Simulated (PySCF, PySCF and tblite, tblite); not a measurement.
# C6H9FO: a path driven as rotation about a bond, and NMR exchange

Aim: the barrier and rate of rotation about a bond in C6H9FO (`C=C(CC)O/C=C/F`), and what it does to NMR lines.

Computed with tblite 0.8.0 (tight binding) and PySCF 2.14.0 (DFT, with response routines of our own); each step states its level. Atoms count from 0 throughout.

## (1) The starting structure

17 atoms, charge 0, multiplicity 1; geometry from: force field or distance geometry start.

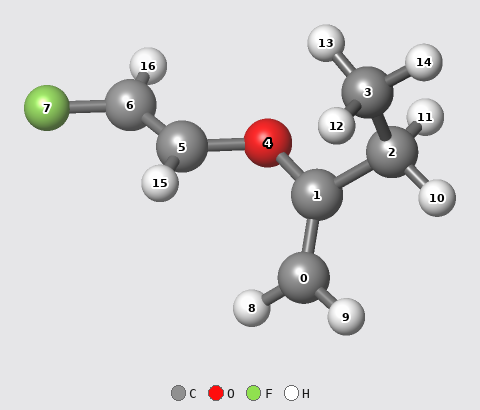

The starting geometry (carbon grey, oxygen red, fluorine green, hydrogen white), atoms numbered.

## (2) GFN2-xTB relaxation, start minimum

The job: settings as JSON, then the geometry in Å.

```
{"job": {"xc": "GFN2-xTB", "basis": "xTB", "kind": "relax"}, "charge": 0, "multiplicity": 1}
C     -0.112600    -1.940300    -0.336400
C     -0.200000    -0.754300     0.294100
C     -1.453400    -0.266800     0.952000
C     -2.019000     0.971000     0.231200
O      0.905000     0.053200     0.531300
C      1.742500     0.352000    -0.521000
C      2.894800     1.004700    -0.342800
F      3.710200     1.304600    -1.366500
H      0.820500    -2.310800    -0.737400
H     -0.998600    -2.571500    -0.450600
H     -2.231300    -1.050100     0.950400
H     -1.265400    -0.023100     2.000600
H     -2.249000     0.746700    -0.799500
H     -1.305000     1.796800     0.267500
H     -2.946900     1.300400     0.725800
H      1.402700     0.046200    -1.483400
H      3.298500     1.353500     0.603100
```

Run with:

```bash
OMP_NUM_THREADS=1 python ens_run.py task.json out
```

The driver reads the study from task.json and runs its stages one after another.

The program printed:

```text
step      E/eV     max force
  0    -712.29145    1.320
  1    -712.33337    0.836
  2    -712.34857    0.352
  3    -712.36034    0.397
  4    -712.37426    0.266
  5    -712.38085    0.264
  6    -712.38707    0.245
  7    -712.39031    0.182
  8    -712.39266    0.138
  9    -712.39499    0.118
 10    -712.39736    0.144
 11    -712.39965    0.131
 12    -712.40181    0.110
 13    -712.40434    0.140
 14    -712.40721    0.135
 15    -712.40966    0.140
 16    -712.41133    0.096
 17    -712.41251    0.092
 18    -712.41359    0.091
 19    -712.41465    0.072
 20    -712.41543    0.064
 21    -712.41599    0.047
 22    -712.41650    0.059
 23    -712.41695    0.053
 24    -712.41727    0.044
 25    -712.41752    0.037
 26    -712.41784    0.049
 27    -712.41833    0.063
 28    -712.41893    0.058
 29    -712.41952    0.054
 30    -712.42013    0.064
 31    -712.42097    0.091
 32    -712.42219    0.110
 33    -712.42356    0.108
 34    -712.42464    0.076
 35    -712.42534    0.060
 36    -712.42590    0.071
 37    -712.42655    0.064
 38    -712.42725    0.064
 39    -712.42786    0.048
 40    -712.42841    0.063
 41    -712.42895    0.074
 42    -712.42939    0.053
 43    -712.42971    0.053
 44    -712.42996    0.036
 45    -712.43023    0.037
 46    -712.43046    0.037
 47    -712.43068    0.029
 48    -712.43081    0.028
 49    -712.43091    0.027
 50    -712.43102    0.029
 51    -712.43115    0.026
 52    -712.43125    0.021
 53    -712.43133    0.021
 54    -712.43141    0.020
 55    -712.43149    0.025
 56    -712.43156    0.024
 57    -712.43160    0.021
 58    -712.43164    0.017
 59    -712.43168    0.018
 60    -712.43174    0.019
 61    -712.43179    0.015
 62    -712.43182    0.011
 63    -712.43185    0.013
 64    -712.43189    0.017
 65    -712.43195    0.022
 66    -712.43202    0.027
 67    -712.43209    0.025
 68    -712.43216    0.021
 69    -712.43224    0.019
 70    -712.43231    0.019
 71    -712.43237    0.021
 72    -712.43242    0.019
 73    -712.43247    0.015
 74    -712.43251    0.018
 75    -712.43256    0.020
 76    -712.43260    0.019
 77    -712.43265    0.014
 78    -712.43267    0.012
 79    -712.43270    0.013
 80    -712.43273    0.014
 81    -712.43277    0.016
 82    -712.43285    0.023
 83    -712.43295    0.025
 84    -712.43307    0.028
 85    -712.43321    0.027
 86    -712.43341    0.033
 87    -712.43365    0.036
 88    -712.43383    0.024
 89    -712.43391    0.018
 90    -712.43395    0.016
 91    -712.43399    0.014
 92    -712.43401    0.009
 93    -712.43402    0.007
 94    -712.43403    0.009
 95    -712.43404    0.009
 96    -712.43406    0.007
 97    -712.43406    0.005
 98    -712.43407    0.004
 99    -712.43407    0.005
100    -712.43407    0.006
101    -712.43408    0.006
102    -712.43408    0.006
103    -712.43409    0.007
104    -712.43409    0.008
105    -712.43411    0.009
106    -712.43413    0.013
107    -712.43416    0.017
108    -712.43421    0.020
109    -712.43426    0.018
110    -712.43430    0.014
111    -712.43434    0.012
112    -712.43438    0.012
113    -712.43442    0.012
114    -712.43444    0.010
115    -712.43446    0.009
116    -712.43447    0.009
117    -712.43448    0.007
118    -712.43449    0.005
119    -712.43449    0.004
120    -712.43449    0.003
121    -712.43450    0.004
122    -712.43450    0.004
123    -712.43450    0.004
124    -712.43450    0.004
125    -712.43451    0.002
```

Gain 0.143 eV; displacement 0.24 Å root mean square.

## (3) Relaxed scan, rotation

The job: settings as JSON, then the geometry in Å.

```
{"job": {"xc": "GFN2-xTB", "basis": "xTB", "coordinate": [["t", [0, 1, 4, 5], 0.5], ["t", [2, 1, 4, 5], 0.5]], "kind": "drive"}, "charge": 0, "multiplicity": 1}
C     -0.124881    -1.768900    -0.459711
C     -0.202368    -0.648465     0.245004
C     -1.417907    -0.214967     1.014663
C     -2.171441     0.883116     0.262852
O      0.809022     0.272562     0.382141
C      1.806946     0.309216    -0.531004
C      2.962105     0.898073    -0.256948
F      3.914831     0.993532    -1.203301
H      0.760390    -2.074564    -0.988017
H     -0.966817    -2.432449    -0.511247
H     -2.070406    -1.072153     1.176642
H     -1.093331     0.170327     1.982872
H     -2.506051     0.517769    -0.705490
H     -1.525362     1.743443     0.105749
H     -3.040240     1.201917     0.832977
H      1.614081    -0.114563    -1.509100
H      3.244428     1.348135     0.680231
```

The program printed:

```text
point  coordinate     E/eV
  0    -54.300     -712.41740
  1    -39.500     -712.37166
  2    -24.500     -712.31457
  3     -9.300     -712.26986
  4      5.900     -712.24759
  5     20.900     -712.23994
  6     35.900     -712.23840
  7     51.100     -712.30340
  8     66.000     -712.32368
  9     80.800     -712.31583
 10     95.900     -712.32482
 11    110.800     -712.31378
```

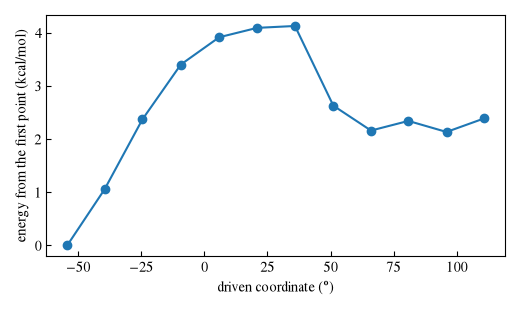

Energy along the scan.

## (4) Nudged elastic band, leg 1

Changed since step 3:

```diff
@@ -1,2 +1,2 @@
-{"job": {"xc": "GFN2-xTB", "basis": "xTB", "coordinate": [["t", [0, 1, 4, 5], 0.5], ["t", [2, 1, 4, 5], 0.5]], "kind": "drive"}, "charge": 0, "multiplicity": 1}
+{"job": {"xc": "GFN2-xTB", "basis": "xTB", "kind": "neb"}, "charge": 0, "multiplicity": 1}
 C     -0.124881    -1.768900    -0.459711
```

The program printed:

```text
image   E - E0 / eV
  0       0.0000
  1       0.1009
  2       0.1885
  3       0.1941
  4       0.1216
  5       0.1054
  6       0.0964
```

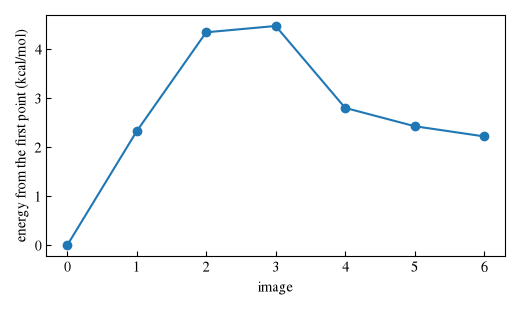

Energy along the band.

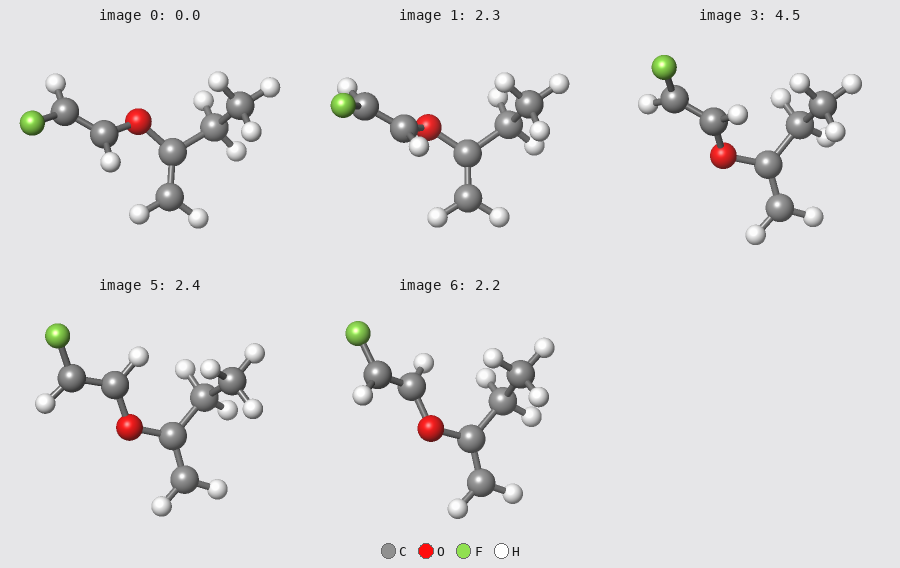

Images along the band, with energies in kcal/mol.

## (5) Saddle search, leg 1

The job: settings as JSON, then the geometry in Å.

```
{"job": {"xc": "GFN2-xTB", "basis": "xTB", "kind": "saddle"}, "charge": 0, "multiplicity": 1}
C     -0.437007    -2.325363    -0.225679
C     -0.109424    -1.084071     0.107355
C     -1.054201    -0.130898     0.793804
C     -1.713328     0.915057    -0.112625
O      1.208519    -0.704932    -0.061726
C      1.493650     0.564171    -0.442636
C      2.633519     1.140650    -0.090228
F      2.941567     2.369726    -0.545553
H      0.281043    -2.983838    -0.679888
H     -1.417183    -2.716854    -0.031513
H     -1.841669    -0.735591     1.245260
H     -0.513156     0.376906     1.596478
H     -2.057585     0.459018    -1.037868
H     -1.035908     1.730327    -0.352448
H     -2.571352     1.345995     0.398225
H      0.795612     1.069542    -1.097019
H      3.396904     0.710156     0.536060
```

The program printed:

```text
step      E/eV     max force
  0    -712.24042   0.0270
  1    -712.24442   0.1048
  2    -712.24180   0.0297
  3    -712.24365   0.0274
  4    -712.24474   0.0674
  5    -712.24403   0.0204
  6    -712.24490   0.0197
  7    -712.24551   0.0433
  8    -712.24524   0.0191
  9    -712.24556   0.0194
 10    -712.24583   0.0308
 11    -712.24589   0.0267
 12    -712.24563   0.0497
 13    -712.24516   0.0662
 14    -712.24477   0.0724
 15    -712.24443   0.0781
 16    -712.24430   0.0481
 17    -712.24385   0.0851
 18    -712.24399   0.1001
 19    -712.24427   0.0475
 20    -712.24448   0.0216
 21    -712.24455   0.0297
 22    -712.24460   0.0037
 23    -712.24460   0.0014
lowest wavenumbers (cm-1): -59.0 35.1 86.8 132.6 217.9 257.8
```

Point group C1; 1 imaginary mode, 59i cm⁻¹, carried by O4, F7, C2, C3. Steps downhill from it reached both ends.

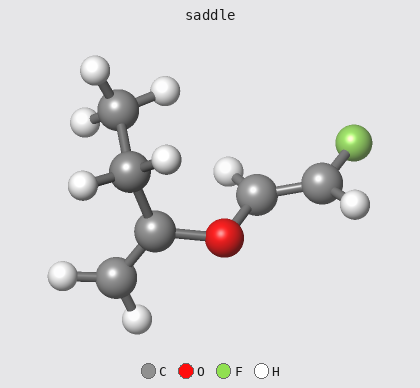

The saddle point.

## (6) Shieldings, start: B3LYP/pcSseg-1

The job: settings as JSON, then the geometry in Å.

```
{"job": {"kind": "nmr", "xc": "B3LYP", "basis": "pcSseg-1", "pop": false}, "charge": 0, "multiplicity": 1}
C     -0.124881    -1.768900    -0.459711
C     -0.202368    -0.648465     0.245004
C     -1.417907    -0.214967     1.014663
C     -2.171441     0.883116     0.262852
O      0.809022     0.272562     0.382141
C      1.806946     0.309216    -0.531004
C      2.962105     0.898073    -0.256948
F      3.914831     0.993532    -1.203301
H      0.760390    -2.074564    -0.988017
H     -0.966817    -2.432449    -0.511247
H     -2.070406    -1.072153     1.176642
H     -1.093331     0.170327     1.982872
H     -2.506051     0.517769    -0.705490
H     -1.525362     1.743443     0.105749
H     -3.040240     1.201917     0.832977
H      1.614081    -0.114563    -1.509100
H      3.244428     1.348135     0.680231
```

The program printed:

```text
coarse grid: 14272 points
cycle   1  E = -408.8546195614  dE =  1.048e+00  |g| = 7.053e-01  |ddm| = 3.636e+00
cycle   2  E = -408.7825382519  dE =  7.208e-02  |g| = 9.605e-01  |ddm| = 1.118e+00
cycle   3  E = -408.9467031566  dE = -1.642e-01  |g| = 1.271e-01  |ddm| = 6.726e-01
cycle   4  E = -408.9494004814  dE = -2.697e-03  |g| = 5.055e-02  |ddm| = 1.114e-01
cycle   5  E = -408.9498832466  dE = -4.828e-04  |g| = 1.997e-02  |ddm| = 4.986e-02
cycle   6  E = -408.9499732340  dE = -8.999e-05  |g| = 5.269e-03  |ddm| = 2.094e-02
cycle   7  E = -408.9499793107  dE = -6.077e-06  |g| = 1.161e-03  |ddm| = 4.690e-03
final grid: 138408 points
cycle   8  E = -409.0278027412  dE = -4.555e-05  |g| = 8.052e-03  |ddm| = 2.609e-02
cycle   9  E = -409.0277915802  dE =  1.116e-05  |g| = 1.117e-02  |ddm| = 1.269e-02
cycle  10  E = -409.0278165475  dE = -2.497e-05  |g| = 1.265e-03  |ddm| = 7.435e-03
cycle  11  E = -409.0278168317  dE = -2.842e-07  |g| = 2.752e-04  |ddm| = 1.040e-03
cycle  12  E = -409.0278168413  dE = -9.603e-09  |g| = 1.839e-04  |ddm| = 3.522e-04
cycle  13  E = -409.0278168484  dE = -7.095e-09  |g| = 3.104e-05  |ddm| = 1.538e-04
cycle  14  E = -409.0278168487  dE = -2.274e-10  |g| = 8.456e-06  |ddm| = 3.317e-05
converged SCF energy = -409.0278168487

GIAO shielding tensors (ppm)
atom      isotropic    diamagn.    paramagn.     s11        s22        s33       span
  0 C       94.091     256.703    -162.611      6.704    115.088    160.482    153.777
  1 C        5.938     254.847    -248.910   -108.213     35.331     90.696    198.909
  2 C      146.467     247.174    -100.707    132.620    139.039    167.743     35.123
  3 C      164.174     246.124     -81.950    148.294    162.683    181.545     33.250
  4 O      170.441     403.068    -232.627     84.707    159.162    267.454    182.746
  5 C       38.964     254.557    -215.592    -49.383     66.677     99.599    148.981
  6 C       27.657     251.302    -223.645    -50.480     56.507     76.943    127.423
  7 F      352.888     468.113    -115.224    291.578    347.115    419.973    128.395
  8 H       27.681      32.485      -4.804     24.955     25.871     32.216      7.262
  9 H       27.582      32.050      -4.467     25.553     26.299     30.895      5.342
 10 H       29.691      30.753      -1.062     25.658     29.067     34.348      8.690
 11 H       29.630      30.836      -1.205     26.280     28.482     34.129      7.849
 12 H       30.885      30.330       0.555     27.318     29.360     35.978      8.660
 13 H       30.351      31.299      -0.948     25.959     30.235     34.858      8.899
 14 H       30.660      28.024       2.636     26.643     27.734     37.603     10.959
 15 H       24.697      32.395      -7.698     21.343     23.372     29.377      8.034
 16 H       24.382      30.744      -6.362     22.247     22.772     28.127      5.880
```

Wall time 24 s (1 thread of Arm Neoverse V1, shared host); peak memory 0.82 GiB.

Key values: HOMO -6.29 eV, LUMO -0.10 eV; dipole 1.73 D.

(Part 1 of 2 ends here.)
